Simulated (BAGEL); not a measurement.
**AlH2O (SMILES [O][AlH2]): ROHF/6-31G(d) (density fitting with qzvpp-jkfit, spherical functions)**

What is the vertical doublet–quartet gap of AlH2O at ROHF/6-31G* (density fitting with qzvpp-jkfit, spherical functions)? 

The calculation is run with BAGEL 1.2.2.

## Step 1: Starting point

AlH2O has 4 atoms, charge 0, and is taken as a doublet. As SMILES, `[O][AlH2]`. Geometry: relaxed at PBE0-D4/def2-TZVP.

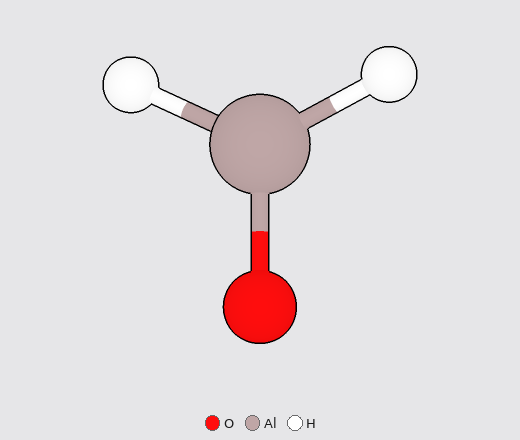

Viewed from a chosen angle; oxygen red, aluminium light grey, hydrogen white.

## Step 2: The energy at ROHF/6-31G(d) (density fitting with qzvpp-jkfit, spherical functions)

Input file calc.json:

```json
{ "bagel": [

{
  "title": "molecule",
  "basis": "6-31gs.json",
  "df_basis": "qzvpp-jkfit",
  "angstrom": true,
  "geometry": [
    { "atom": "O", "xyz": [    0.062600,   -0.856300,    1.401400 ] },
    { "atom": "Al", "xyz": [    0.011300,    0.029900,   -0.080400 ] },
    { "atom": "H", "xyz": [   -1.149600,   -0.360800,   -1.076000 ] },
    { "atom": "H", "xyz": [    1.131100,    1.126800,   -0.265300 ] }
  ]
},
{ "title": "rohf", "nopen": 1 },
{ "title": "print", "file": "orbitals.molden", "orbitals": true }

]}
```

The basis set 6-31G* is read from a file made from the Basis Set Exchange's data (not shown).

On the command line:

```
$ BAGEL_NUM_THREADS=1 BAGEL calc.json > calc.out
```

The log of the run:

```text
* using 1 threads per process

  ===============================================================
  ===============================================================

  *** Geometry ***

  { "atom" : "O", "xyz" : [      0.118297,     -1.618172,      2.648262 ] },
  { "atom" : "Al", "xyz" : [      0.021354,      0.056503,     -0.151934 ] },
  { "atom" : "H", "xyz" : [     -2.172429,     -0.681813,     -2.033345 ] },
  { "atom" : "H", "xyz" : [      2.137469,      2.129343,     -0.501344 ] },

  Number of auxiliary basis functions:      241

  Since a DF basis is specified, we compute 2- and 3-index integrals:
    o Being stored without compression. Storage requirement is 0.002 GB

  Number of basis functions:       36
  Number of electrons      :       23

    * METHOD: MOLECULE                             0.04

  *** Open-shell HF ***

  === Nuclear Repulsion ===
    43.7851309715

      * DIIS with orbital gradients will be used.

  === ROHF iteration (6-31gs.json) ===
      0       -317.28834425          0.11397351           0.01
      1       -316.18651694          0.22444278           0.01
      2       -316.06451799          0.21317343           0.01
      3       -317.82872077          0.02331710           0.01
      4       -317.88152157          0.01466048           0.01
      5       -317.90265796          0.00194370           0.01
      6       -317.90386896          0.00053946           0.01
      7       -317.90392541          0.00015613           0.01
      8       -317.90392547          0.00002713           0.01
      9       -317.90392817          0.00000454           0.01
     10       -317.90392781          0.00000137           0.01
     11       -317.90392788          0.00000040           0.01
     12       -317.90392787          0.00000008           0.01
     13       -317.90392788          0.00000004           0.01
     14       -317.90392788          0.00000003           0.01
     15       -317.90392787          0.00000002           0.01
     16       -317.90392787          0.00000001           0.01
     17       -317.90392787          0.00000000           0.01
    * SCF iteration converged.

    * S^2 (ROHF) is 0.7500

    * Permanent dipole moment:
           (    0.020877,    -0.363486,     0.608005) a.u.

    * METHOD: ROHF                                 0.19

    * METHOD: PRINT                                0.00

  ===============================================================
```

It took 0.36 s on 1 thread of Arm Neoverse V1, shared host.

## Step 3: The quartet

Input file hf.json:

```json
{ "bagel": [

{
  "title": "molecule",
  "basis": "6-31gs.json",
  "df_basis": "qzvpp-jkfit",
  "angstrom": "true",
  "geometry": [
    { "atom": "O", "xyz": [    0.062600,   -0.856300,    1.401400 ] },
    { "atom": "Al", "xyz": [    0.011300,    0.029900,   -0.080400 ] },
    { "atom": "H", "xyz": [   -1.149600,   -0.360800,   -1.076000 ] },
    { "atom": "H", "xyz": [    1.131100,    1.126800,   -0.265300 ] }
  ]
},
{
  "title": "rohf",
  "charge": 0,
  "nopen": 3
},
{
  "title": "print",
  "file": "orbitals.molden",
  "orbitals": "true"
}

]}
```

The basis set 6-31G* is read from a file made from the Basis Set Exchange's data (not shown).

On the command line:

```
$ BAGEL_NUM_THREADS=1 BAGEL hf.json > hf.out
```

The log of the run:

```text
* using 1 threads per process

  ===============================================================
  ===============================================================

  *** Geometry ***

  { "atom" : "O", "xyz" : [      0.118297,     -1.618172,      2.648262 ] },
  { "atom" : "Al", "xyz" : [      0.021354,      0.056503,     -0.151934 ] },
  { "atom" : "H", "xyz" : [     -2.172429,     -0.681813,     -2.033345 ] },
  { "atom" : "H", "xyz" : [      2.137469,      2.129343,     -0.501344 ] },

  Number of auxiliary basis functions:      241

  Since a DF basis is specified, we compute 2- and 3-index integrals:
    o Being stored without compression. Storage requirement is 0.002 GB

  Number of basis functions:       36
  Number of electrons      :       23

    * METHOD: MOLECULE                             0.04

  *** Open-shell HF ***

  === Nuclear Repulsion ===
    43.7851309715

      * DIIS with orbital gradients will be used.

  === ROHF iteration (6-31gs.json) ===
      0       -317.25386093          0.09096417           0.01
      1       -317.00671324          0.12742178           0.01
      2       -316.59125795          0.16022891           0.01
      3       -317.60105490          0.01849321           0.01
      4       -317.61999618          0.01168164           0.01
      5       -317.63070062          0.01073889           0.01
      6       -317.65279533          0.00575587           0.01
      7       -317.66011789          0.00107063           0.01
      8       -317.66216210          0.00043998           0.01
      9       -317.66196068          0.00024386           0.01
     10       -317.66189864          0.00010705           0.01
     11       -317.66196236          0.00002253           0.01
     12       -317.66194274          0.00001145           0.01
     13       -317.66194549          0.00000439           0.01
     14       -317.66194737          0.00000255           0.01
     15       -317.66194746          0.00000083           0.01
     16       -317.66194696          0.00000071           0.01
     17       -317.66194700          0.00000073           0.01
     18       -317.66194701          0.00000070           0.01
     19       -317.66194705          0.00000056           0.01
     20       -317.66194701          0.00000039           0.01
     21       -317.66194701          0.00000020           0.01
     22       -317.66194702          0.00000009           0.01
     23       -317.66194702          0.00000005           0.01
     24       -317.66194701          0.00000004           0.01
     25       -317.66194701          0.00000003           0.01
     26       -317.66194702          0.00000002           0.01
     27       -317.66194702          0.00000001           0.01
     28       -317.66194702          0.00000001           0.01
    * SCF iteration converged.

    * S^2 (ROHF) is 3.7500

    * Permanent dipole moment:
           (   -0.040796,     0.712959,    -1.193597) a.u.

    * METHOD: ROHF                                 0.29

    * METHOD: PRINT                                0.00

  ===============================================================
```

It took 0.46 s on 1 thread of Arm Neoverse V1, shared host.

## Step 4: Outcome

Level: ROHF/6-31G* (density fitting with qzvpp-jkfit, spherical functions).

| quantity | value |
| --- | --- |
| doublet: total energy | -317.90393 Eh |
| doublet: dipole moment | 1.80 D |
| doublet: ⟨S²⟩ | 0.750 |
| quartet: total energy | -317.66195 Eh |
| quartet: dipole moment | 3.54 D |
| quartet: ⟨S²⟩ | 3.750 |
| vertical energy of the quartet above the doublet | 6.585 eV |

What this shows: At this shape the quartet lies 6.58 eV (152 kcal/mol) above the doublet.
